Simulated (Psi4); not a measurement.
# CH5Bi (SMILES [H][Bi]([H])[CH3]): DLPNO-MP2/def2-SVP (density fitting, core potential, density fitting for correlation, pno convergence tight, sweep point 3)

Aim: the energy change on altering one bond length of CH5Bi at DLPNO-MP2/def2-SVP (density fitting, core potential, density fitting for correlation, pno convergence tight, sweep point 3), from 2 runs. Input form: a Python script.

The calculation is run with Psi4 1.11.

### Step 1. The structure to begin with

CH5Bi has 7 atoms, charge 0, and is taken as a singlet. SMILES: `[H][Bi]([H])[CH3]`. The shape comes from GFN2-xTB, which is rough for such elements, and wasn't checked as a minimum.

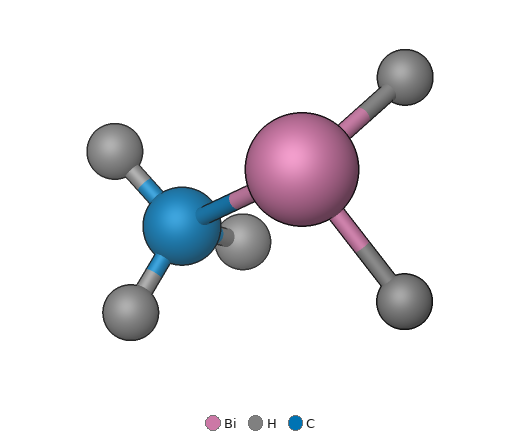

The structure, seen from a chosen angle (bismuth pink, hydrogen grey, carbon blue).

### Step 2. The energy at DLPNO-MP2/def2-SVP (density fitting, core potential, density fitting for correlation, pno convergence tight, sweep point 3)

calc.py

```python
import psi4

psi4.set_memory(1600000000)
psi4.set_num_threads(1)
psi4.core.set_output_file('ch5bi.out', False)

mol = psi4.geometry("""
Bi     0.489000     0.897280     1.079590
H      1.949360     0.881040     0.067260
H     -0.196680     2.135940     0.005290
C     -0.448680    -0.777580    -0.142190
H      0.092810    -1.697710     0.030720
H     -0.403630    -0.527990    -1.191140
H     -1.482190    -0.910980     0.150470
symmetry c1
""")

psi4.set_options({
    'basis': 'def2-SVP',
    'reference': 'rhf',
    'puream': True,
    'scf_type': 'df',
    'num_frozen_docc': 5,
    'pno_convergence': 'tight',
})

e = psi4.energy("dlpno-mp2")
print(f'dlpno-mp2 energy: {e:.10f} Eh')
for k, v in sorted(psi4.core.scalar_variables().items()):
    print(f'{k:45s} {v:18.10f}')
```

Command:

```
python calc.py
```

ch5bi.out:

```text
[...]
    !!!  WARNING: ECP capability is in beta. Please check occupations closely.  !!!
[...]
  Running in c1 symmetry.
[...]
  Nuclear repulsion =   71.754712115866297
[...]
  Multiplicity = 1
[...]
  Nalpha       = 17
  Nbeta        = 17
[...]
    Number of basis functions: 65
[...]
   @DF-RHF iter   1:  -254.15531010826740   -2.45722e+00   6.09824e-03 ADIIS/DIIS
[...]
    Orbital Energies [Eh]
    ---------------------
    Doubly Occupied:
       1A    -11.229697     2A     -6.678787     3A     -4.257781
       4A     -4.257447     5A     -4.252447     6A     -1.317246
       7A     -1.316144     8A     -1.308715     9A     -1.308690
      10A     -1.304245    11A     -0.928330    12A     -0.748785
      13A     -0.561812    14A     -0.560637    15A     -0.424884
      16A     -0.405173    17A     -0.344677
[...]
  @DF-RHF Final Energy:  -254.25880530806543
   => Energetics <=
    Nuclear Repulsion Energy =             71.7547121158662975
    One-Electron Energy =                -569.6160401999538863
    Two-Electron Energy =                 243.6025227760221412
    Total Energy =                       -254.2588053080654333
[...]
 Multipole Moments:
 ------------------------------------------------------------------------------------
     Multipole            Electronic (a.u.)      Nuclear  (a.u.)        Total (a.u.)
 ------------------------------------------------------------------------------------
 L = 1.  Multiply by 2.5417464519 to convert [e a0] to [Debye]
 Dipole X            :         11.2878609          -11.4176515           -0.1297906
 Dipole Y            :         20.4539002          -20.6614434           -0.2075432
 Dipole Z            :         20.1284503          -19.8422157            0.2862346
 Magnitude           :                                                    0.3766298
[...]
  @LMP2 iter   5:  -0.280050935801 -3.325e-08  3.744e-07
[...]
```

Standard output:

```text
dlpno-mp2 energy: -254.5388569238 Eh
CURRENT CORRELATION ENERGY                         -0.2800516158
CURRENT ENERGY                                   -254.5388569238
CURRENT REFERENCE ENERGY                         -254.2588053081
CUSTOM SCS-MP2 CORRELATION ENERGY                  -0.2827925848
CUSTOM SCS-MP2 TOTAL ENERGY                      -254.5415978928
DD SOLVATION ENERGY                                 0.0000000000
HF KINETIC ENERGY                                 109.3654841996
HF POTENTIAL ENERGY                              -363.6242895076
HF TOTAL ENERGY                                  -254.2588053081
HF VIRIAL RATIO                                     3.3248542003
MP2 CORRELATION ENERGY                             -0.2800516158
MP2 DOUBLES ENERGY                                 -0.2800516158
MP2 OPPOSITE-SPIN CORRELATION ENERGY               -0.2185869391
MP2 SAME-SPIN CORRELATION ENERGY                   -0.0614647737
MP2 SINGLES ENERGY                                  0.0000000000
MP2 TOTAL ENERGY                                 -254.5388569238
NUCLEAR REPULSION ENERGY                           71.7547121159
ONE-ELECTRON ENERGY                              -569.6160402000
PCM POLARIZATION ENERGY                             0.0000000000
PE ENERGY                                           0.0000000000
SCF ITERATION ENERGY                             -254.2588053081
SCF ITERATIONS                                     11.0000000000
SCF TOTAL ENERGY                                 -254.2588053081
SCS-MP2 CORRELATION ENERGY                         -0.2827925848
SCS-MP2 TOTAL ENERGY                             -254.5415978928
TWO-ELECTRON ENERGY                               243.6025227760
```

Run time: 3.6 s. Hardware: 1 thread of Intel Xeon Platinum 8259CL at 2.50GHz (Skylake/Cascade Lake), shared host; peak memory 0.25 GiB.

### Step 3. The distorted shape at the same level

job.py

```python
import psi4

psi4.set_memory(1600000000)
psi4.set_num_threads(1)
psi4.core.set_output_file('ch5bi.out', False)

mol = psi4.geometry("""
0 1
Bi     0.676536     1.232251     1.323945
H      2.136896     1.216011     0.311615
H     -0.009144     2.470911     0.249645
C     -0.448680    -0.777580    -0.142190
H      0.092810    -1.697710     0.030720
H     -0.403630    -0.527990    -1.191140
H     -1.482190    -0.910980     0.150470
units angstrom
symmetry c1
""")

psi4.set_options({
    'puream': True,
    'scf_type': 'df',
    'num_frozen_docc': 5,
    'pno_convergence': 'tight',
})

energy_value, wavefunction = psi4.energy("dlpno-mp2/def2-SVP", molecule=mol, return_wfn=True)
print(f'total energy {energy_value:.8f} hartree = {energy_value * 27.211386:.5f} eV')
for k, v in sorted(psi4.core.scalar_variables().items()):
    print(f'{k:45s} {v:18.10f}')
```

Command:

```
python job.py
```

ch5bi.out:

```text
[...]
    !!!  WARNING: ECP capability is in beta. Please check occupations closely.  !!!
[...]
  Running in c1 symmetry.
[...]
  Nuclear repulsion =   64.360452369105943
[...]
  Multiplicity = 1
[...]
  Nalpha       = 17
  Nbeta        = 17
[...]
    Number of basis functions: 65
[...]
   @DF-RHF iter   1:  -254.11561722933558   -2.65671e+00   6.00661e-03 DIIS/ADIIS
[...]
    Orbital Energies [Eh]
    ---------------------
    Doubly Occupied:
       1A    -11.242124     2A     -6.689948     3A     -4.268281
       4A     -4.268156     5A     -4.263691     6A     -1.326391
       7A     -1.323273     8A     -1.319190     9A     -1.317730
      10A     -1.314637    11A     -0.901722    12A     -0.754820
      13A     -0.548783    14A     -0.548460    15A     -0.432894
      16A     -0.386837    17A     -0.323973
[...]
  @DF-RHF Final Energy:  -254.23112143111206
   => Energetics <=
    Nuclear Repulsion Energy =             64.3604523691059427
    One-Electron Energy =                -554.7213250025145044
    Two-Electron Energy =                 236.1297512022965179
    Total Energy =                       -254.2311214311120580
[...]
 Multipole Moments:
 ------------------------------------------------------------------------------------
     Multipole            Electronic (a.u.)      Nuclear  (a.u.)        Total (a.u.)
 ------------------------------------------------------------------------------------
 L = 1.  Multiply by 2.5417464519 to convert [e a0] to [Debye]
 Dipole X            :         13.8028001          -13.8062608           -0.0034607
 Dipole Y            :         24.9421319          -24.9279034            0.0142285
 Dipole Z            :         23.3741428          -22.9545174            0.4196254
 Magnitude           :                                                    0.4198808
[...]
  @LMP2 iter   5:  -0.282040430832 -6.239e-08  5.441e-07
[...]
```

The script printed:

```text
total energy -254.51316260 hartree = -6925.65591 eV
CURRENT CORRELATION ENERGY                         -0.2820411654
CURRENT ENERGY                                   -254.5131625965
CURRENT REFERENCE ENERGY                         -254.2311214311
CUSTOM SCS-MP2 CORRELATION ENERGY                  -0.2864455941
CUSTOM SCS-MP2 TOTAL ENERGY                      -254.5175670252
DD SOLVATION ENERGY                                 0.0000000000
HF KINETIC ENERGY                                 109.1226281517
HF POTENTIAL ENERGY                              -363.3537495828
HF TOTAL ENERGY                                  -254.2311214311
HF VIRIAL RATIO                                     3.3297745457
MP2 CORRELATION ENERGY                             -0.2820411654
MP2 DOUBLES ENERGY                                 -0.2820411654
MP2 OPPOSITE-SPIN CORRELATION ENERGY               -0.2220367242
MP2 SAME-SPIN CORRELATION ENERGY                   -0.0600045750
MP2 SINGLES ENERGY                                  0.0000000000
MP2 TOTAL ENERGY                                 -254.5131625965
NUCLEAR REPULSION ENERGY                           64.3604523691
ONE-ELECTRON ENERGY                              -554.7213250025
PCM POLARIZATION ENERGY                             0.0000000000
PE ENERGY                                           0.0000000000
SCF ITERATION ENERGY                             -254.2311214311
SCF ITERATIONS                                     11.0000000000
SCF TOTAL ENERGY                                 -254.2311214311
SCS-MP2 CORRELATION ENERGY                         -0.2864455941
SCS-MP2 TOTAL ENERGY                             -254.5175670252
TWO-ELECTRON ENERGY                               236.1297512023
```

It took 3.6 s on 1 thread of Intel Xeon Platinum 8259CL at 2.50GHz (Skylake/Cascade Lake), shared host; peak memory 0.25 GiB.

### Step 4. Outcome

At DLPNO-MP2/def2-SVP (density fitting, core potential, density fitting for correlation, pno convergence tight, sweep point 3), 5 core orbitals frozen:

| quantity | value |
| --- | --- |
| first shape: total energy | -254.53886 Eh |
| first shape: HOMO energy (Hartree–Fock orbitals) | -9.38 eV |
| first shape: LUMO energy (Hartree–Fock orbitals) | 2.88 eV |
| first shape: HOMO–LUMO gap (Hartree–Fock orbitals) | 12.26 eV |
| first shape: correlation energy (5 core orbitals frozen) | -280.1 mEh |
| distorted shape: total energy | -254.51316 Eh |
| distorted shape: HOMO energy (Hartree–Fock orbitals) | -8.82 eV |
| distorted shape: LUMO energy (Hartree–Fock orbitals) | 1.78 eV |
| distorted shape: HOMO–LUMO gap (Hartree–Fock orbitals) | 10.59 eV |
| distorted shape: correlation energy (5 core orbitals frozen) | -282.0 mEh |
| energy change with the Bi1–C4 bond stretched from 2.275 to 2.730 Å | 0.699 eV |

**Reading.** With the Bi1–C4 bond stretched from 2.275 to 2.730 Å the energy rises by 0.70 eV (16.1 kcal/mol). The first shape isn't relaxed at this level, so the change isn't measured from a minimum.
